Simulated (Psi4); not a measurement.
AlCl: field calculation

The run: field calculation of AlCl (aluminium monochloride). Method and program: OMP2.5/cc-pV(T+d)Z, RHF, in an applied electric field (Psi4 1.11).

The run did not end well.

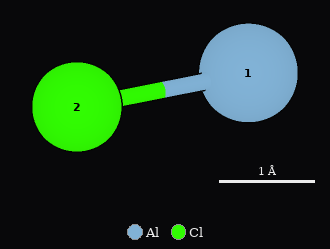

The input geometry (ball-and-stick view, seen at a tilt; atoms are numbered from 1 in the order of the input). Sticks mark near contacts. Bond lengths as drawn: Al–Cl 2.13 Å.

## Outcome

```json
{"quantity": "outcome", "value": "not converged"}
{"quantity": "hardware", "value": "1 thread of AMD EPYC (Zen 5), 16 GiB of memory available, shared host"}
{"quantity": "wall time", "value": "69 s"}
{"quantity": "peak memory", "value": "0.35 GiB"}
```

## Diagnosis

The run did not converge: “Fatal Error: DF-OCC iterations did not converge” Its last values are not results.

## The input (alcl.in)
```
memory 1600 MB

molecule system {
  0 1
  Al     0.000000     0.000000     0.000000
  Cl     0.000000     0.000000     2.130113
  units angstrom
  symmetry c1
  no_reorient
  no_com
}

set globals {
  basis          cc-pV(T+d)Z
  freeze_core    true
  mp_type        df
  scf_type       df
  perturb_h      true
  perturb_with   dipole
  perturb_dipole [-0.005, -0.0, -0.0]
}

energy_value, wavefunction = energy('omp2.5', return_wfn=True)
print_variables()
```

Launch command:
```bash
psi4 -n 1 alcl.in alcl.out
```

## Log
```
Psi4 1.11 release

    For method 'OMP2.5', SCF Algorithm Type (re)set to DISK_DF.

   => Loading Basis Set <=

    Name: CC-PV(T+D)Z
    Role: ORBITAL
    Keyword: BASIS

         ---------------------------------------------------------
                                   SCF
                              RHF Reference
                        1 Threads,   1525 MiB Core
         ---------------------------------------------------------

  ==> Geometry <==

    Molecular point group: c1
    Full point group: C_inf_v

    Geometry (in Angstrom), charge = 0, multiplicity = 1:

       Center              X                  Y                   Z               Mass
    ------------   -----------------  -----------------  -----------------  -----------------
         AL           0.000000000000     0.000000000000     0.000000000000    26.981538530000
         CL           0.000000000000     0.000000000000     2.130113000000    34.968852682000

  Running in c1 symmetry.

  Rotational constants: A = ************  B =      0.10625  C =      0.10625 [cm^-1]
  Rotational constants: A = ************  B =   3185.15470  C =   3185.15470 [MHz]
  Nuclear repulsion =   54.902328448335837

  Charge       = 0
  Multiplicity = 1
  Electrons    = 30
  Nalpha       = 15
  Nbeta        = 15

  ==> Algorithm <==

  SCF Algorithm Type is DISK_DF.
  DIIS enabled.
  MOM disabled.
  Fractional occupation disabled.
  Guess Type is SAD.
  Energy threshold   = 1.00e-08
  Density threshold  = 1.00e-08
  Integral threshold = 1.00e-12

  ==> Primary Basis <==

  Basis Set: CC-PV(T+D)Z
    Blend: CC-PV(T+D)Z
    Number of shells: 26
    Number of basis functions: 78
    Number of Cartesian functions: 90
    Spherical Harmonics?: true
    Max angular momentum: 3

   => Loading Basis Set <=

    Name: (CC-PV(T+D)Z AUX)
    Role: JKFIT
    Keyword: DF_BASIS_SCF

  ==> Integral Setup <==

  ==> DiskDFJK: Density-Fitted J/K Matrices <==

    J tasked:                  Yes
    K tasked:                  Yes
    wK tasked:                  No
    Integrals threads:           1
    Memory [MiB]:             1144
    Algorithm:                Core
    Integral Cache:           SAVE
    Schwarz Cutoff:          1E-12
    Fitting Condition:       1E-10

   => Auxiliary Basis Set <=

  Basis Set: (CC-PV(T+D)Z AUX)
    Blend: CC-PVTZ-JKFIT
    Number of shells: 74
    Number of basis functions: 242
    Number of Cartesian functions: 290
    Spherical Harmonics?: true
    Max angular momentum: 4

  Perturbing V by -0.005000 mu(x).
  Minimum eigenvalue in the overlap matrix is 5.4697854965E-03.
  Reciprocal condition number of the overlap matrix is 1.5121055616E-03.
    Using symmetric orthogonalization.

  ==> Pre-Iterations <==

  SCF Guess: Superposition of Atomic Densities via on-the-fly atomic UHF (no occupation information).

   -------------------------
    Irrep   Nso     Nmo
   -------------------------
     A         78      78
   -------------------------
    Total      78      78
   -------------------------

  ==> Iterations <==

                           Total Energy        Delta E     RMS |[F,P]|

   @DF-RHF iter SAD:  -700.94428419268456   -7.00944e+02   0.00000e+00
   @DF-RHF iter   1:  -701.49541835029368   -5.51134e-01   2.43029e-03 DIIS/ADIIS
   @DF-RHF iter   2:  -701.50990079677433   -1.44824e-02   9.59319e-04 DIIS/ADIIS
   @DF-RHF iter   3:  -701.51220961386889   -2.30882e-03   1.10408e-04 DIIS/ADIIS
   @DF-RHF iter   4:  -701.51228438711860   -7.47732e-05   3.49007e-05 DIIS
   @DF-RHF iter   5:  -701.51229660182605   -1.22147e-05   1.07859e-05 DIIS
   @DF-RHF iter   6:  -701.51229763442120   -1.03260e-06   2.95221e-06 DIIS
   @DF-RHF iter   7:  -701.51229772469082   -9.02696e-08   8.08614e-07 DIIS
   @DF-RHF iter   8:  -701.51229773115926   -6.46844e-09   1.64054e-07 DIIS
   @DF-RHF iter   9:  -701.51229773140130   -2.42039e-10   3.25658e-08 DIIS
   @DF-RHF iter  10:  -701.51229773141449   -1.31877e-11   1.06294e-08 DIIS
   @DF-RHF iter  11:  -701.51229773141540   -9.09495e-13   1.73039e-09 DIIS
  Energy and wave function converged.

  ==> Post-Iterations <==

    Orbital Energies [Eh]
    ---------------------

    Doubly Occupied:

       1A   -104.810453     2A    -58.516916     3A    -10.537555
       4A     -8.003556     5A     -8.003011     6A     -8.003010
       7A     -4.926311     8A     -3.235103     9A     -3.234654
      10A     -3.234642    11A     -1.068366    12A     -0.546308
      13A     -0.460987    14A     -0.460983    15A     -0.329950

    Virtual:

      16A      0.035935    17A      0.036057    18A      0.111884
      19A      0.215816    20A      0.259179    21A      0.259181
      22A      0.289127    23A      0.291869    24A      0.292477
      25A      0.315646    26A      0.315911    27A      0.370821
      28A      0.525588    29A      0.525700    30A      0.558711
      31A      0.630934    32A      0.630934    33A      0.719782
      34A      0.720495    35A      0.723237    36A      0.870747
      37A      0.870747    38A      0.891603    39A      0.891603
      40A      0.922864    41A      0.922907    42A      0.960978
      43A      0.960978    44A      0.970046    45A      1.162299
      46A      1.189035    47A      1.189079    48A      1.254090
      49A      1.780524    50A      2.115575    51A      2.115575
      52A      2.192664    53A      2.192671    54A      2.259116
      55A      2.302755    56A      2.302781    57A      2.425160
      58A      2.425160    59A      2.468319    60A      2.468319
      61A      2.478013    62A      2.609651    63A      2.609661
      64A      2.696031    65A      2.696040    66A      2.755472
      67A      3.194060    68A      3.491798    69A      3.491798
      70A      3.598168    71A      3.598192    72A      4.199862
      73A      5.303777    74A      8.734046    75A      8.734046
      76A      8.833374    77A      8.833375    78A      8.912470

    Final Occupation by Irrep:
              A
    DOCC [    15 ]
    NA   [    15 ]
    NB   [    15 ]

  @DF-RHF Final Energy:  -701.51229773141540

   => Energetics <=

    Nuclear Repulsion Energy =             54.9023284483358367
    One-Electron Energy =               -1082.0856418790979205
    Two-Electron Energy =                 325.6710156993466967
    Total Energy =                       -701.5122977314154014

Computation Completed

Properties will be evaluated at   0.000000,   0.000000,   0.000000 [a0]

Properties computed using the SCF density matrix

 Multipole Moments:

 ------------------------------------------------------------------------------------
     Multipole            Electronic (a.u.)      Nuclear  (a.u.)        Total (a.u.)
 ------------------------------------------------------------------------------------

 L = 1.  Multiply by 2.5417464519 to convert [e a0] to [Debye]
 Dipole X            :          0.2351098            0.0000000            0.2351098
 Dipole Y            :         -0.0000000            0.0000000           -0.0000000
 Dipole Z            :        -68.9894765           68.4306132           -0.5588633
 Magnitude           :                                                    0.6063042

 ------------------------------------------------------------------------------------

	total time  =          1 seconds =       0.02 minutes
  Constructing Basis Sets for DFOCC...

   => Loading Basis Set <=

    Name: (CC-PV(T+D)Z AUX)
    Role: JKFIT
    Keyword: DF_BASIS_SCF

   => Loading Basis Set <=

    Name: (CC-PV(T+D)Z AUX)
    Role: RIFIT
    Keyword: DF_BASIS_CC

  Module DFOCC Options:
  ----------------------------------------------------------------------------
  ACTIVE                        => (empty)
  BASIS_RELATIVISTIC            => (empty)
  BENCH                         => (empty)
  CC_DIIS_MAX_VECS              => (empty)
  CC_DIIS_MIN_VECS              => (empty)
  CC_LAMBDA                     => (empty)
  CC_MAXITER                    => (empty)
  CC_TYPE                       => (empty)
  CHOLESKY                      => FALSE           !
  CHOLESKY_TOLERANCE            => (empty)
  CI_TYPE                       => (empty)
  COMPUT_S2                     => (empty)
  CUBEPROP_BASIS_FUNCTIONS      => (empty)
  CUBEPROP_FILEPATH             => (empty)
  CUBEPROP_ISOCONTOUR_THRESHOLD => (empty)
  CUBEPROP_ORBITALS             => (empty)
  CUBEPROP_TASKS                => (empty)
  CUBIC_BASIS_TOLERANCE         => (empty)
  CUBIC_BLOCK_MAX_POINTS        => (empty)
  CUBIC_GRID_OVERAGE            => (empty)
  CUBIC_GRID_SPACING            => (empty)
  CUTOFF                        => (empty)
  DDX                           => (empty)
  DEBUG                         => (empty)
  DERTYPE                       => (empty)
  DF_BASIS_CC                   => (empty)
  DIE_IF_NOT_CONVERGED          => (empty)
  DKH_ORDER                     => (empty)
  DOCC                          => (empty)
  DO_DIIS                       => (empty)
  DO_LEVEL_SHIFT                => (empty)
  DO_SCS                        => FALSE           !
  DO_SOS                        => FALSE           !
  E3_SCALE                      => (empty)
  EKT_IP                        => (empty)
  EXTERNAL_POTENTIAL_SYMMETRY   => (empty)
  E_CONVERGENCE                 => 1e-06           !
  FREEZE_CORE                   => TRUE            !
  FREEZE_CORE_POLICY            => (empty)
  FROZEN_DOCC                   => (empty)
  FROZEN_UOCC                   => (empty)
  HESS_TYPE                     => (empty)
  INTEGRAL_CUTOFF               => (empty)
  INTEGRAL_PACKAGE              => (empty)
  LEVEL_SHIFT                   => (empty)
  LINEQ_SOLVER                  => (empty)
  LITERAL_CFOUR                 => (empty)
  LS_THC_BASIS_TOLERANCE        => (empty)
  LS_THC_DF                     => (empty)
  LS_THC_PRUNING_SCHEME         => (empty)
  LS_THC_RADIAL_POINTS          => (empty)
  LS_THC_SPHERICAL_POINTS       => (empty)
  LS_THC_S_EPSILON              => (empty)
  LS_THC_WEIGHTS_TOLERANCE      => (empty)
  MAT_NUM_COLUMN_PRINT          => (empty)
  MAX_MOGRAD_CONVERGENCE        => (empty)
  MAX_RADIAL_MOMENT             => (empty)
  MBIS_D_CONVERGENCE            => (empty)
  MBIS_MAXITER                  => (empty)
  MBIS_PRUNING_SCHEME           => (empty)
  MBIS_RADIAL_POINTS            => (empty)
  MBIS_SPHERICAL_POINTS         => (empty)
  MOLDEN_WITH_VIRTUAL           => (empty)
  MOLDEN_WRITE                  => (empty)
  MO_DIIS_NUM_VECS              => (empty)
  MO_MAXITER                    => (empty)
  MO_STEP_MAX                   => (empty)
  MP2_AMP_TYPE                  => (empty)
  MP2_OS_SCALE                  => (empty)
  MP2_SOS_SCALE                 => (empty)
  MP2_SOS_SCALE2                => (empty)
  MP2_SS_SCALE                  => (empty)
  MP2_TYPE                      => (empty)
  MP_TYPE                       => DF              !
  NAT_ORBS                      => FALSE           !
  NUM_FROZEN_DOCC               => (empty)
  NUM_FROZEN_UOCC               => (empty)
  NUM_GPUS                      => (empty)
  OCC_ORBS_PRINT                => (empty)
  OEPROP                        => (empty)
  OO_SCALE                      => (empty)
  OPT_METHOD                    => (empty)
  ORBITAL_OPTIMIZER_PACKAGE     => (empty)
  ORB_OPT                       => TRUE            !
  ORB_RESP_SOLVER               => (empty)
  ORTH_TYPE                     => (empty)
  PARENT_SYMMETRY               => (empty)
  PCG_BETA_TYPE                 => (empty)
  PCG_CONVERGENCE               => (empty)
  PCG_MAXITER                   => (empty)
  PCM                           => (empty)
  PE                            => (empty)
  PPL_TYPE                      => (empty)
  PRINT                         => (empty)
  PRINT_NOONS                   => (empty)
  PROPERTIES                    => (empty)
  PROPERTIES_ORIGIN             => (empty)
  PUREAM                        => (empty)
  QCHF                          => (empty)
  QC_MODULE                     => (empty)
  RAS1                          => (empty)
  RAS2                          => (empty)
  RAS3                          => (empty)
  RAS4                          => (empty)
  READ_SCF_3INDEX               => (empty)
  REGULARIZATION                => (empty)
  REG_PARAM                     => (empty)
  RELATIVISTIC                  => (empty)
  REMP_A                        => (empty)
  RESTRICTED_DOCC               => (empty)
  RESTRICTED_UOCC               => (empty)
  RMS_MOGRAD_CONVERGENCE        => (empty)
  R_CONVERGENCE                 => (empty)
  SCF_TYPE                      => DISK_DF         !
  SCREENING                     => (empty)
  SCS_TYPE                      => (empty)
  SOCC                          => (empty)
  SOS_TYPE                      => (empty)
  TRIPLES_IABC_TYPE             => (empty)
  WFN                           => (empty)
  WFN_TYPE                      => DF-OMP2.5       !
  WRITER_FILE_LABEL             => (empty)
  ZORA_BASIS_TOLERANCE          => (empty)
  ZORA_NR_DEBUG                 => (empty)
  ZORA_PRUNING_SCHEME           => (empty)
  ZORA_RADIAL_POINTS            => (empty)
  ZORA_SPHERICAL_POINTS         => (empty)

	Warning: cc_lambda option is changed to TRUE
	For this residual convergence, default PCG convergence is:     1.00e-07
	For this energy convergence, default RMS orbital gradient is:     3.16e-07
	For this energy convergence, default MAX orbital gradient is:     2.00e-06

 ==============================================================================
 ==============================================================================
 ==============================================================================

                    DF-OMP2.5 (DF-OO-MP2.5)

 ==============================================================================
 ==============================================================================
 ==============================================================================

	MO Hessian type is changed to 'APPROX_DIAG'
	MO spaces...

	 FC   OCC   VIR   FV
	----------------------
	 10    5    63    0
	Reading DF integrals from disk ...
	Number of basis functions in the DF-HF basis: 242
	Number of basis functions in the DF-CC basis: 244

	Total memory requirement for DF+CC int:     11.05 MB

	Computing DF-MP2 energy using SCF MOs (Canonical DF-MP2)...
	=======================================================================
	Nuclear Repulsion Energy (a.u.)    :    54.90232844833584
	DF-HF Energy (a.u.)                :  -701.51229773141540
	REF Energy (a.u.)                  :  -701.51229773141540
	DF-MP2 Correlation Energy (a.u.)   :    -0.24165785083763
	DF-MP2 Total Energy (a.u.)         :  -701.75395558225307
	=======================================================================

	Computing DF-MP2.5 energy using SCF MOs (Canonical DF-MP2.5)...
	=======================================================================
	Nuclear Repulsion Energy (a.u.)    :    54.90232844833584
	SCF Energy (a.u.)                  :  -701.51229773141540
	REF Energy (a.u.)                  :  -701.51229773141540
	DF-MP3 Correlation Energy (a.u.)   :    -0.26681845057271
	DF-MP3 Total Energy (a.u.)         :  -701.77911618198812
	DF-MP2.5 Correlation Energy (a.u.) :    -0.25423815070519
	DF-MP2.5 Total Energy (a.u.)       :  -701.76653588212059
	=======================================================================

	Number of independent-pairs: 995

 ==============================================================================
 ================ Performing DF-OMP2.5 iterations... ==========================
 ==============================================================================
	            Minimizing DF-MP2.5-L Functional
	            ------------------------------
 Iter       E_total           DE           RMS MO Grad      MAX MO Grad      RMS T2
 ----    ---------------    ----------     -----------      -----------     ----------
	trying to launch coupled DIIS for DF-OMP2.5/DF-OMP3...
	successfully set the error vectors...
	successfully set the guess vectors...
	successfully fired up coupled DIIS...
   1     -701.7681669881     -1.63e-03       5.26e-04         4.89e-03        4.32e-06
   2     -701.7684433516     -2.76e-04       2.59e-04         3.87e-03        1.72e-06
   3     -701.7685168511     -7.35e-05       1.51e-04         3.22e-03        7.77e-07
   4     -701.7685446660     -2.78e-05       1.06e-04         2.66e-03        3.78e-07
   5     -701.7685586892     -1.40e-05       8.09e-05         2.19e-03        1.88e-07
   6     -701.7685670328     -8.34e-06       6.48e-05         1.79e-03        9.86e-08
   7     -701.7685723929     -5.36e-06       5.28e-05         1.47e-03        5.45e-08
   8     -701.7685759486     -3.56e-06       4.34e-05         1.20e-03        3.30e-08
   9     -701.7685783396     -2.39e-06       3.58e-05         9.78e-04        2.25e-08
  10     -701.7685799582     -1.62e-06       2.96e-05         7.98e-04        1.69e-08
[... 80 lines of further cycles ...]
  91     -701.7685836026     -1.96e-11       1.65e-07         4.23e-06        2.17e-11
  92     -701.7685836027     -1.81e-11       1.59e-07         4.08e-06        2.08e-11
  93     -701.7685836027     -1.64e-11       1.52e-07         3.93e-06        2.00e-11
  94     -701.7685836027     -1.53e-11       1.46e-07         3.79e-06        1.92e-11
  95     -701.7685836027     -1.46e-11       1.40e-07         3.65e-06        1.84e-11
  96     -701.7685836027     -1.23e-11       1.34e-07         3.51e-06        1.77e-11
  97     -701.7685836027     -1.19e-11       1.29e-07         3.39e-06        1.70e-11
  98     -701.7685836027     -1.16e-11       1.24e-07         3.26e-06        1.63e-11
  99     -701.7685836028     -9.78e-12       1.19e-07         3.14e-06        1.57e-11
 100     -701.7685836028     -9.44e-12       1.14e-07         3.03e-06        1.51e-11

 ======================== DF-OMP2.5 IS NOT CONVERGED IN 100 ITERATIONS ========

RuntimeError:
Fatal Error: DF-OCC iterations did not converge

Printing out the relevant lines from the Psithon --> Python processed input file:
    core.set_global_option("MP_TYPE", "df")
    core.set_global_option("SCF_TYPE", "df")
    core.set_global_option("PERTURB_H", "true")
    core.set_global_option("PERTURB_WITH", "dipole")
    core.set_global_option("PERTURB_DIPOLE", [-0.005, -0.0, -0.0])
--> energy_value, wavefunction = energy('omp2.5', return_wfn=True)
    print_variables()

!----------------------------------------------------------------------------------!
!                                                                                  !
! Fatal Error: DF-OCC iterations did not converge                                  !
!                                                                                  !
!----------------------------------------------------------------------------------!

    Psi4 run time: 0:01:08.32
```
